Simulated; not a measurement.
# B3C2Br: what a guessed cell relaxes into, part 3 of 4

The task: take a trial cell of B3C2Br to zero force and stress.

DFT PBE, scalar-relativistic, plane waves, PAW.

### 6 Spin check on a coarse mesh

File input.yaml:

```yaml
crystal:
  lattice:
    - [4.9118855215, 0.0, 0.0]
    - [-2.4559427608, 4.2538176421, 0.0]
    - [0.0, 0.0, 2.5035038358]
  atoms:
    - { symbol: B, position: [0.5, 0.0, 0.5] }
    - { symbol: B, position: [0.5, 0.5, 0.5] }
    - { symbol: B, position: [0.0, 0.5, 0.5] }
    - { symbol: C, position: [0.3333333333, 0.6666666667, 0.0], spin: 1.0 }
    - { symbol: C, position: [0.6666666667, 0.3333333333, 0.0], spin: 1.0 }
    - { symbol: Br, position: [0.0, 0.0, 0.0] }
basis:
  ecutwfc: 420
kpoints:
  mp_grid: { grid: [6, 6, 6] }
hamiltonian:
  xc: pbe
scf:
  occupations: { method: gaussian, width: 0.1 }
  lower_state_search: "off"
output:
  forces: true
  stress: true
  eigenvalues: true
  populations: true
magnetization:
  spin_polarized: true
```

The run is started by

```console
$ dft run input.yaml --threads 1 --pin off --max-ram 2560MiB --backend cpu --events-out ev --progress --plain --runs-dir out
```

What it wrote, cut to the lines that bear on the results:

```text
[...]
SCF converged after 16 iterations
Magnetization: -0.0000 μB (12.0000 up, 12.0000 down)
Absolute magnetization: 0.0000 μB (∫|ρ↑−ρ↓|, with the PAW one-centre terms)
Spin contamination: 0.0000 ħ² per cell (⟨S²⟩ above its minimum at these occupations)
[...]
--- Löwdin populations: 6 sites ---
  site symbol       q [e]    m [muB]
     0      B      2.8681    -0.0000
     1      B      2.8681    -0.0000
     2      B      2.8681    -0.0000
     3      C      4.2812    -0.0000
     4      C      4.2812    -0.0000
     5     Br      6.6628     0.0000
  spilling = 0.007105 (of n_electrons = 24.000000)
```

It took 6 s on 1 thread of Arm Neoverse V2, shared host; peak memory 0.33 GiB.

By site:

```tsv
atom	Löwdin electrons
B1	2.87
B2	2.87
B3	2.87
C4	4.28
C5	4.28
Br6	6.66
```

The Löwdin counts miss 0.17 of the 24 electrons, which the atomic orbitals do not span, so they are no charges.

The same cell is solved with trial moments on C. The largest site moment that stays is 0.00 μB and the cell's total 0.00 μB. The workflow keeps spin only above 0.25 μB on a site, so the next run goes without spin.

### 7 Final relaxation

The end of the coarse run is made exact in the group found at a tolerance of 0.06 Å and reduced to its primitive cell.

File input.yaml:

```yaml
crystal:
  lattice:
    - [4.9118855215, 0.0, 0.0]
    - [-2.4559427608, 4.2538176421, 0.0]
    - [0.0, 0.0, 2.5035038358]
  atoms:
    - { symbol: B, position: [0.5, 0.0, 0.5] }
    - { symbol: B, position: [0.5, 0.5, 0.5] }
    - { symbol: B, position: [0.0, 0.5, 0.5] }
    - { symbol: C, position: [0.3333333333, 0.6666666667, 0.0] }
    - { symbol: C, position: [0.6666666667, 0.3333333333, 0.0] }
    - { symbol: Br, position: [0.0, 0.0, 0.0] }
basis:
  ecutwfc: 420
kpoints:
  mp_grid: { grid: [12, 12, 14] }
hamiltonian:
  xc: pbe
scf:
  occupations: { method: gaussian, width: 0.1 }
output:
  forces: true
  stress: true
  eigenvalues: true
  write_density: true
  write_potential: true
  elf: true
  volumetric_format: npy
relax:
  adjacent_minimum: "off"
  f_tol: 0.01
  max_steps: 80
  cell: { stress_tol: 0.05 }
```

The run is started by

```console
$ dft run input.yaml --threads 1 --pin off --max-ram 2560MiB --backend cpu --events-out ev --progress --plain --runs-dir out
```

What it wrote:

```text
Warning: RAYON_NUM_THREADS=1 ignored (pool sized by the plan → 1); use --threads N
Engine: dft, aarch64-unknown-linux-gnu
Pseudopotentials: kind: paw
Pseudopotential: B, paw, valence charge 3, recommended cutoff 420 eV (normal), B.paw
Pseudopotential: C, paw, valence charge 4, recommended cutoff 420 eV (normal), C.paw
Pseudopotential: Br, paw, valence charge 7, recommended cutoff 420 eV (normal), Br.paw
Functional definition: PBE
  parameter kappa = 0.804
  parameter beta = 0.06672455060314922
  exchange = pbe_x(kappa = kappa, mu = beta*pi^2/3)
  correlation = pbe_c(beta = beta)
Crystal: 6 atoms, lattice volume = 52.309 Å³
Basis set: ecut = 420 eV, 999 PW (Γ), exchange–correlation on 72×72×36 points (8 copies of the dense FFT grid, shifted against one another)
Bands: 18, of which v1, the nominal top of the filled ones, is band 12 counted from 1 (11 counted from 0)
Symmetry: 24 space group operations
Space group: P6/mmm (ITA 191), of the structure as read, at distance tolerance 3.7e-5 Å
k-points: 152 of 2016
Non-local potential: B, projectors of the file, l = 0: 2, l = 1: 2, l = 2: 1
Non-local potential: C, projectors of the file, l = 0: 2, l = 1: 2, l = 2: 1
Non-local potential: Br, projectors of the file, l = 0: 2, l = 1: 2, l = 2: 2
PAW form: soft (Blöchl's): semilocal exchange-correlation on the pseudo side does not see the compensation charge
PAW one-centre angular grid: B, 110 points (default); XC on 64 Gauss nodes
PAW one-centre angular grid: C, 110 points (default); XC on 64 Gauss nodes
PAW one-centre angular grid: Br, 110 points (default); XC on 64 Gauss nodes
Initial density: superposition of atomic densities (neutral atoms: chi_scale 0, normalization atom), corrected by the library's trained network
Initial wavefunctions: pseudopotential atomic-orbital guess
Functional: x = pbe(κ = 0.804, μ = 0.2195149727645171), c = pbe(β = 0.06672455060314922)
SCF iter   1: F=—  HF=-3741.122892 eV  |F-HF|=—  |Δ(HF+E_count)|=         —  Δρ=1.03e-2  dr2=6.33e-2  ethr=1.77e-3  ⟨swp⟩=6.5  Hψ=15743  notcnv=0
preconditioner: auto → none  [metal: Δε(μ)=0.029 eV  Ē_g=10.468 eV  σ=0.100 eV  W_gap=0.16  n_scr=6 (ndim 8)  ℏωp=25.2 eV  f_vac=0.000  D(μ)=1.06/eV (n_scr^D=6)  sad-step TF]
SCF iter   2: F=—  HF=-3741.116233 eV  |F-HF|=—  |Δ(HF+E_count)|=   6.66e-3  Δρ=5.97e-3  dr2=2.39e-2  ethr=2.64e-4  ⟨swp⟩=1.3  Hψ=4063  notcnv=0
SCF iter   3: F=—  HF=-3741.112203 eV  |F-HF|=—  |Δ(HF+E_count)|=   4.03e-3  Δρ=4.59e-4  dr2=5.89e-5  ethr=9.97e-5  ⟨swp⟩=2.7  Hψ=4514  notcnv=0
SCF iter   4: F=—  HF=-3741.112214 eV  |F-HF|=—  |Δ(HF+E_count)|=   1.16e-5  Δρ=7.57e-5  dr2=2.38e-6  ethr=2.46e-7  ⟨swp⟩=3.1  Hψ=5235  notcnv=0
iter 5 did not close the SCF: its close was put off for the readings that it lacked (scf_convergence_deferred on its scf_iter line)
SCF iter   5: F=-3741.112214 eV  HF=-3741.112214 eV  |F-HF|=3.11e-8  |Δ(HF+E_count)|=   1.37e-7  Δρ=1.28e-5  dr2=7.02e-8  ethr=9.94e-9  ⟨swp⟩=2.1  Hψ=4376  notcnv=0
SCF iter   6: F=-3741.112214 eV  HF=-3741.112214 eV  |F-HF|=6.84e-10  |Δ(HF+E_count)|=   6.90e-9  Δρ=2.69e-6  dr2=2.64e-9  ethr=2.93e-10  ⟨swp⟩=11.1  Hψ=22825  notcnv=0
SCF 1 converged in 6 iterations: F = -3741.112214 eV  dr2 = 2.64e-9
relax step   1: F+E_penalty+E_count = -3741.11221430 eV  Δ(F+E_penalty+E_count) = +0.000e0 eV  max|allowed force component| = 7.401e-17 eV/Å  Δτ_max = 0.0000 Å  P = +0.122 GPa  Ω = 52.309 Å³  (6 SCF iters, dr2 threshold 1.00e-7 eV, accepted)
Crystal: 6 atoms, lattice volume = 52.225 Å³
Initial density: handed on by an earlier stage of this run
Initial wavefunctions: those handed on with the density
iter 1 solved again at ethr=7.11e-7 eV; its pass at ethr=3.10e-3 eV (dr2=1.71e-4 eV) is discarded
SCF iter   1: F=—  HF=-3741.112660 eV  |F-HF|=—  |Δ(HF+E_count)|=         —  Δρ=5.95e-4  dr2=1.04e-4  ethr=7.11e-7  ⟨swp⟩=3.0  Hψ=18988  notcnv=0
preconditioner: auto → none  [metal: Δε(μ)=0.044 eV  Ē_g=10.443 eV  σ=0.100 eV  W_gap=0.24  n_scr=6 (ndim 8)  ℏωp=25.2 eV  f_vac=0.000  D(μ)=1.23/eV (n_scr^D=6)]
SCF iter   2: F=—  HF=-3741.112652 eV  |F-HF|=—  |Δ(HF+E_count)|=   8.06e-6  Δρ=2.66e-4  dr2=1.70e-5  ethr=4.32e-7  ⟨swp⟩=1.7  Hψ=3649  notcnv=0
iter 3 did not close the SCF: its close was put off for the readings that it lacked (scf_convergence_deferred on its scf_iter line)
SCF iter   3: F=-3741.112653 eV  HF=-3741.112653 eV  |F-HF|=4.75e-8  |Δ(HF+E_count)|=   9.19e-7  Δρ=3.75e-5  dr2=3.03e-7  ethr=7.08e-8  ⟨swp⟩=2.1  Hψ=4382  notcnv=0
iter 4 did not close the SCF: its close was put off for the readings that it lacked (scf_convergence_deferred on its scf_iter line)
SCF iter   4: F=-3741.112653 eV  HF=-3741.112653 eV  |F-HF|=7.17e-9  |Δ(HF+E_count)|=   6.99e-8  Δρ=5.43e-6  dr2=1.27e-8  ethr=1.26e-9  ⟨swp⟩=2.4  Hψ=4630  notcnv=0
iter 5 did not close the SCF: its close was put off for the readings that it lacked (scf_convergence_deferred on its scf_iter line)
SCF iter   5: F=-3741.112653 eV  HF=-3741.112653 eV  |F-HF|=2.27e-11  |Δ(HF+E_count)|=  9.96e-10  Δρ=6.15e-7  dr2=1.31e-10  ethr=5.29e-11  ⟨swp⟩=2.3  Hψ=4447  notcnv=0
SCF iter   6: F=-3741.112653 eV  HF=-3741.112653 eV  |F-HF|=4.55e-13  |Δ(HF+E_count)|=  1.77e-11  Δρ=1.57e-7  dr2=5.19e-12  ethr=1.00e-12  ⟨swp⟩=5.8  Hψ=15710  notcnv=0
SCF 2 converged in 6 iterations: F = -3741.112653 eV  dr2 = 5.19e-12
relax step   2: F+E_penalty+E_count = -3741.11265332 eV  Δ(F+E_penalty+E_count) = -4.390e-4 eV  max|allowed force component| = 5.725e-17 eV/Å  Δτ_max = 0.0000 Å  P = +0.079 GPa  Ω = 52.225 Å³  energy of the carried Pulay correction = +1.318e-4 eV  (6 SCF iters, dr2 threshold 6.00e-7 eV, accepted)
Crystal: 6 atoms, lattice volume = 52.279 Å³
iter 1 solved again at ethr=1.80e-7 eV; its pass at ethr=3.10e-3 eV (dr2=4.31e-5 eV) is discarded
SCF iter   1: F=—  HF=-3741.113158 eV  |F-HF|=—  |Δ(HF+E_count)|=         —  Δρ=2.78e-4  dr2=3.04e-5  ethr=1.80e-7  ⟨swp⟩=3.1  Hψ=18410  notcnv=0
preconditioner: auto → none  [metal: Δε(μ)=0.027 eV  Ē_g=10.443 eV  σ=0.100 eV  W_gap=0.15  n_scr=6 (ndim 8)  ℏωp=25.2 eV  f_vac=0.000  D(μ)=1.20/eV (n_scr^D=6)]
SCF iter   2: F=—  HF=-3741.113160 eV  |F-HF|=—  |Δ(HF+E_count)|=   1.67e-6  Δρ=1.24e-4  dr2=5.18e-6  ethr=1.27e-7  ⟨swp⟩=1.3  Hψ=3003  notcnv=0
iter 3 did not close the SCF: its close was put off for the readings that it lacked (scf_convergence_deferred on its scf_iter line)
SCF iter   3: F=-3741.113160 eV  HF=-3741.113160 eV  |F-HF|=4.46e-9  |Δ(HF+E_count)|=   1.80e-7  Δρ=1.46e-5  dr2=5.02e-8  ethr=2.16e-8  ⟨swp⟩=2.3  Hψ=4257  notcnv=0
iter 4 did not close the SCF: its close was put off for the readings that it lacked (scf_convergence_deferred on its scf_iter line)
SCF iter   4: F=-3741.113160 eV  HF=-3741.113160 eV  |F-HF|=3.09e-9  |Δ(HF+E_count)|=   7.87e-9  Δρ=2.74e-6  dr2=4.22e-9  ethr=2.09e-10  ⟨swp⟩=2.3  Hψ=4751  notcnv=0
iter 5 did not close the SCF: its close was put off for the readings that it lacked (scf_convergence_deferred on its scf_iter line)
SCF iter   5: F=-3741.113160 eV  HF=-3741.113160 eV  |F-HF|=5.87e-11  |Δ(HF+E_count)|=   1.17e-9  Δρ=4.11e-7  dr2=1.00e-10  ethr=1.76e-11  ⟨swp⟩=2.5  Hψ=4585  notcnv=0
SCF iter   6: F=-3741.113160 eV  HF=-3741.113160 eV  |F-HF|=2.27e-12  |Δ(HF+E_count)|=  1.73e-11  Δρ=1.28e-7  dr2=5.79e-12  ethr=1.00e-12  ⟨swp⟩=5.6  Hψ=15069  notcnv=0
SCF 3 converged in 6 iterations: F = -3741.113160 eV  dr2 = 5.79e-12
relax step   3: F+E_penalty+E_count = -3741.11315962 eV  Δ(F+E_penalty+E_count) = -5.063e-4 eV  max|allowed force component| = 2.776e-17 eV/Å  Δτ_max = 0.0000 Å  P = +0.042 GPa  Ω = 52.279 Å³  energy of the carried Pulay correction = +4.537e-5 eV  (6 SCF iters, dr2 threshold 6.00e-7 eV, accepted)
Initial wavefunctions: pseudopotential atomic-orbital guess (no wavefunctions were taken with the density)
iter 1 solved again at ethr=1.34e-7 eV; its pass at ethr=3.10e-3 eV (dr2=3.22e-5 eV) is discarded
SCF iter   1: F=—  HF=-3741.113139 eV  |F-HF|=—  |Δ(HF+E_count)|=         —  Δρ=1.01e-5  dr2=5.54e-9  ethr=1.34e-7  ⟨swp⟩=4.1  Hψ=25247  notcnv=0
eigensolver tolerance schedule: the retry pair's looser diagonalisation over-reported the residual by 5819.71 of it (diagonalisation noise at 0.34 of the residual, at the tolerance the schedule requests for it); recorded, not acted on — ethr = c·dr2/N_el stays at c = 1.0e-1
preconditioner: auto → none  [metal: Δε(μ)=0.030 eV  Ē_g=10.443 eV  σ=0.100 eV  W_gap=0.17  n_scr=6 (ndim 8)  ℏωp=25.2 eV  f_vac=0.000  D(μ)=1.20/eV (n_scr^D=6)]
SCF iter   2: F=—  HF=-3741.113145 eV  |F-HF|=—  |Δ(HF+E_count)|=   5.42e-6  Δρ=5.18e-6  dr2=1.38e-9  ethr=2.31e-11  ⟨swp⟩=3.5  Hψ=6508  notcnv=0
SCF iter   3: F=—  HF=-3741.113145 eV  |F-HF|=—  |Δ(HF+E_count)|=   8.92e-9  Δρ=8.85e-7  dr2=2.01e-10  ethr=5.74e-12  ⟨swp⟩=2.0  Hψ=4451  notcnv=0
iter 4 did not close the SCF: its close was put off for the readings that it lacked (scf_convergence_deferred on its scf_iter line)
SCF iter   4: F=-3741.113145 eV  HF=-3741.113145 eV  |F-HF|=1.41e-11  |Δ(HF+E_count)|=  1.54e-10  Δρ=2.08e-7  dr2=1.89e-11  ethr=1.00e-12  ⟨swp⟩=2.3  Hψ=4499  notcnv=0
iter 5 did not close the SCF: its close was put off for the readings that it lacked (scf_convergence_deferred on its scf_iter line)
SCF iter   5: F=-3741.113145 eV  HF=-3741.113145 eV  |F-HF|=1.82e-12  |Δ(HF+E_count)|=  4.55e-12  Δρ=7.67e-8  dr2=1.95e-12  ethr=1.00e-12  ⟨swp⟩=1.0  Hψ=2736  notcnv=0
iter 6 did not close the SCF: its close was put off for the readings that it lacked (scf_convergence_deferred on its scf_iter line)
SCF iter   6: F=-3741.113145 eV  HF=-3741.113145 eV  |F-HF|=1.82e-12  |Δ(HF+E_count)|=  9.09e-13  Δρ=1.32e-8  dr2=4.34e-14  ethr=1.00e-12  ⟨swp⟩=1.0  Hψ=2736  notcnv=0
iter 7 did not close the SCF: its close was put off for the readings that it lacked (scf_convergence_deferred on its scf_iter line)
SCF iter   7: F=-3741.113145 eV  HF=-3741.113145 eV  |F-HF|=4.55e-13  |Δ(HF+E_count)|=  9.09e-13  Δρ=3.60e-9  dr2=2.74e-15  ethr=1.00e-12  ⟨swp⟩=1.0  Hψ=2739  notcnv=0
SCF iter   8: F=-3741.113145 eV  HF=-3741.113145 eV  |F-HF|=9.09e-13  |Δ(HF+E_count)|=    0.00e0  Δρ=1.76e-9  dr2=1.07e-15  ethr=1.00e-12  ⟨swp⟩=4.1  Hψ=10624  notcnv=0
SCF 4 converged in 8 iterations: F = -3741.113145 eV  dr2 = 1.07e-15
relax step   4: F+E_penalty+E_count = -3741.11314465 eV  Δ(F+E_penalty+E_count) = +1.498e-5 eV  max|allowed force component| = 2.776e-17 eV/Å  Δτ_max = 0.0000 Å  P = +0.041 GPa  Ω = 52.279 Å³  stress off target by 4.96e-2 GPa  SCF on the basis re-selected at this cell (its energy is not comparable with the rows above)  (8 SCF iters)
basis re-selected at this cell: Δ(F+E_penalty+E_count) = +1.498e-5 eV, ΔP = -0.001 GPa vs the last step (what re-selecting the basis moved, of the pressure what is left beyond the Pulay correction that the steps carried, after the strain that the cell walked since its last selection, with what the two solves' SCF thresholds leave and, on support functions, any second-order correction that the steps lacked; it is no measure of the basis error at this ecutwfc). This SCF's stress stands 4.96e-2 GPa from its target on what of the cell is left free (relax.cell.stress_tol is 5.00e-2 GPa) and its largest allowed force component is 2.78e-17 eV/Å (relax.f_tol is 1.00e-2 eV/Å): within both
SCF converged after 8 iterations
Free energy (F): -3741.113145 eV
Harris-Foulkes:  -3741.113145 eV  (|F-HF|=9.09e-13)
Internal energy: -3741.107161 eV  (E = F + TS)
E sigma→0 (E₀):  -3741.110153 eV
Entropy (-TS):   -0.005984 eV (-0.997 meV/atom)
Fermi energy:    11.047897 eV
--- Per-component energies (eV) ---
  E_band       = 95.818201
  E_kinetic    = 436.560090
  E_local      = -245.945281  (includes V_loc(G=0)·N_el)
  E_nonlocal   = 162.533227
  E_hartree    = 52.191252
  E_xc         = -452.269037
  E_vxc        = -331.532867  (∫ρ·V_xc dr)
  E_paw        = -2678.606476  (= ΣΔE_a)
  E_vpaw       = -30.179481  (= ΣTr[D̂ρ^β])
  E_aug_tail   = 0.000007  (compensation charges beyond the density's cutoff)
  E_ewald      = -1015.570942
  E_smearing   = -0.005984  (= −TS)
  E_closure    = -0.000000  (closes the sum)
  Σ components = -3741.113145   (vs F -3741.113145, Δ=0.00e0)
--- Forces (eV/Å), atoms counted from 1 ---
  atom   1  B      0.00000000     0.00000000     0.00000000
  atom   2  B      0.00000000     0.00000000     0.00000000
  atom   3  B      0.00000000     0.00000000     0.00000000
  atom   4  C      0.00000000    -0.00000000    -0.00000000
  atom   5  C     -0.00000000     0.00000000     0.00000000
  atom   6  Br     0.00000000     0.00000000     0.00000000
  max |Σ_I F_I| component: 6.94e-18 eV/Å
--- Stress (GPa, compression-positive) ---
        0.036563       0.000000       0.000000
        0.000000       0.036563      -0.000000
        0.000000      -0.000000       0.049603
  P = ⅓ Tr σ = 0.0409 GPa (0.409 kbar)
--- Band table (eV; the first three rows and the last of 152) ---
  k-point 0: bands = ["-7.9189", "-3.6863", "-1.9276", "2.1669", "2.1669", "2.5365", "2.5365", "9.7154", "9.7476", "9.7476", "13.3404", "13.9864", "15.4801", "15.6932", "16.2875", "16.2875", "17.2938", "17.2938"]
  k-point 1: bands = ["-7.8141", "-3.5934", "-1.8289", "2.2511", "2.2511", "2.6490", "2.6490", "9.0284", "9.8410", "9.8410", "12.6549", "13.0789", "15.7643", "15.7914", "16.1705", "16.1705", "16.5826", "16.5826"]
  k-point 2: bands = ["-7.5018", "-3.3165", "-1.5332", "2.5009", "2.5009", "2.9854", "2.9854", "7.4336", "10.1159", "10.1159", "11.1244", "11.2507", "15.1634", "15.1634", "15.7258", "15.7258", "15.9708", "16.2779"]
  k-point 151: bands = ["-3.7535", "-0.0890", "-0.0890", "1.2818", "1.2818", "1.7458", "5.2262", "7.4882", "7.4882", "9.3331", "9.8021", "9.8021", "10.8281", "10.8281", "11.9749", "14.6502", "15.3279", "15.3836"]
--- Relaxed structure (3 steps of the walk, 3 accepted, 1 SCFs on fresh bases) ---
  F+E_penalty+E_count = -3741.11314465 eV   max|allowed force component| = 2.776e-17 eV/Å   (the final SCF, on the basis selected at the relaxed cell)
  cell:  # Å, volume = 52.2786 Å³
    - [4.904390716949761, 2.8823614735246967e-11, 2.318684751409404e-34]
    - [-2.4521953584998424, 4.247326950948659, 2.8567374204125907e-34]
    - [1.933844504433115e-34, 2.148716116036794e-34, 2.5097082628292076]
  atoms:
    - { symbol: B, position: [0.5, -4.038968087680805e-28, 0.49999999999999994] }
    - { symbol: B, position: [0.5, 0.49999999999999994, 0.49999999999999994] }
    - { symbol: B, position: [5.551115123125783e-17, 0.5, 0.49999999999999994] }
    - { symbol: C, position: [0.33333333333333337, 0.6666666666666667, 7.078571295817546e-36] }
    - { symbol: C, position: [0.6666666666666667, 0.33333333333333326, -7.345687193772972e-36] }
    - { symbol: Br, position: [-5.072583777779881e-36, -1.5641997441881354e-35, -1.1352425663103673e-35] }
```

It took 35 s on 1 thread of Arm Neoverse V2, shared host; peak memory 0.42 GiB.

Relaxation path:

```
step  E - E(step 1) (eV/cell)  largest force component (eV/Å)  pressure (GPa)  volume (Å³)
   1                   0.0000                          0.0000            0.12        52.31
   2                  -0.0004                          0.0000            0.08        52.22
   3                  -0.0009                          0.0000            0.04        52.28
   4                  -0.0009                          0.0000            0.04        52.28
```

Step 1 is the start. Step 4 repeats the geometry before it on a plane-wave basis chosen anew for that cell, so its energy need not be comparable with the rows above.

|  | before | after | change |
| --- | --- | --- | --- |
| a (Å) | 4.912 | 4.904 | -0.2 % |
| b (Å) | 4.912 | 4.904 | -0.2 % |
| c (Å) | 2.504 | 2.510 | +0.2 % |
| volume (Å³/atom) | 8.72 | 8.71 | -0.1 % |
| shortest distance (Å) | 1.891 | 1.892 | 0.0 % |
| space group (0.01 Å) | P6/mmm | P6/mmm | same |

The run keeps the 24 symmetry operations of the start, so it could not have lowered the symmetry.

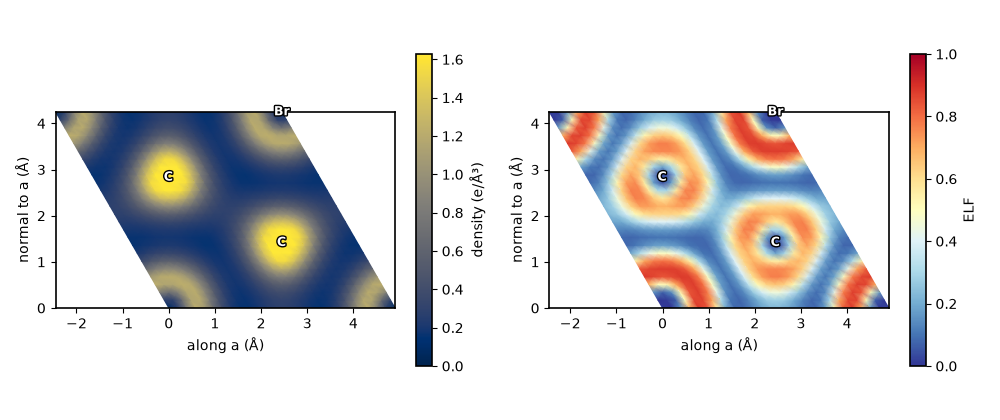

Density (left) and ELF (right) in a lattice plane of the grid's cell (edges 4.90 and 4.90 Å, at 0.000 of the third edge), which holds C and Br. Only atoms in the plane are labelled. Both are smooth fields of the valence electrons: close to the nuclei they are not physical.

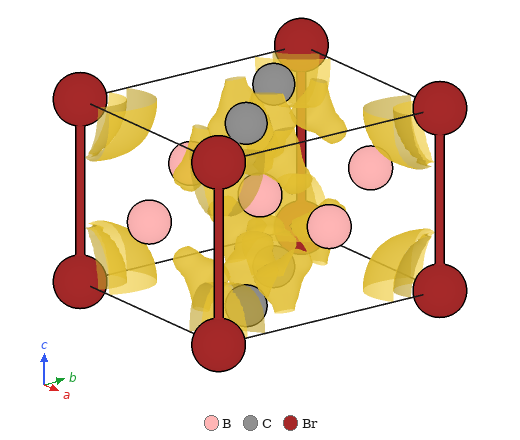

Surface of ELF = 0.77, drawn in one cell.

The highest ELF values outside the cores: 0.88 in the shell around Br, 0.8 Å from Br; 0.83 on the C–B line, 0.7 Å from C.

[end of part 3 of 4]
